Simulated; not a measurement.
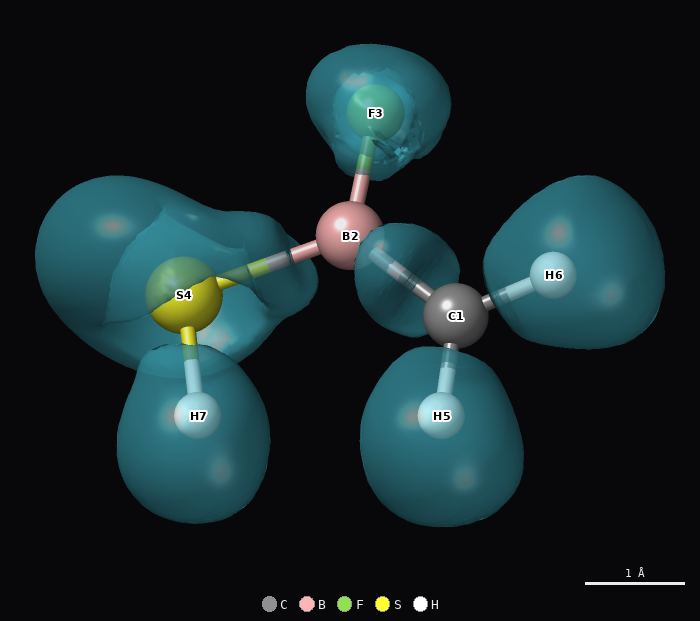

Figure. CH₃BFS (SMILES [CH2]B(F)S) (doublet). Isosurface of the electron localisation function at 0.8 (cyan), seen at a tilt. Only the valence region is drawn (cores and ρ < 0.01 e/Å³ removed).

Geometry: B3LYP/6-31G*.

Theory: isolated molecule in a Gaussian basis; Kohn-Sham density functional theory, functional PBE0.

Input file:

```
crystal:
  periodic: [false, false, false]
  atoms:
    - symbol: C
      position_ang: [0.488293, -0.368051, -1.113013]
    - symbol: B
      position_ang: [1.313674, 0.495052, -0.159445]
    - symbol: F
      position_ang: [2.588231, 0.184780, 0.109741]
    - symbol: S
      position_ang: [0.679752, 1.988512, 0.687395]
    - symbol: H
      position_ang: [-0.548837, -0.168829, -1.371064]
    - symbol: H
      position_ang: [0.917877, -1.247436, -1.589887]
    - symbol: H
      position_ang: [-0.568224, 1.955060, 0.177057]
basis:
  gaussian:
    orbitals: def2-TZVPD
magnetization:
  spin_polarized: true
  initial_magnetization: 1
hamiltonian:
  xc: {name: PBE0}
output: {forces: true, orbitals: {seedname: orbitals}}
```

Launched as:

```sh
dft run input.yaml --threads 1 --pin off --max-ram 2610MiB --events-out events.jsonl --progress --plain --runs-dir runs
```

Q: Identify the bonds, lone pairs and shells in this picture.

A: At this value the surface marks out one region between bonded B–C atoms (shared pairs), three regions around hydrogen nuclei, one region on F in which the atom's valence shell and bonds are merged and one region on S in which the atom's valence shell and bonds are merged.

Values along some short contacts:
B–F (1.34 Å): the ELF peaks at about 0.85 between the atoms (a polar covalent bond). C–B (1.53 Å): the ELF peaks at about 0.95 between the atoms, as expected for localised, covalent bonding.

Timing: the run behind this (7 atoms in its input) took 23 s on one thread of Intel Xeon at 2.5 GHz (Skylake/Cascade Lake). The host was shared, and the program was a development build.
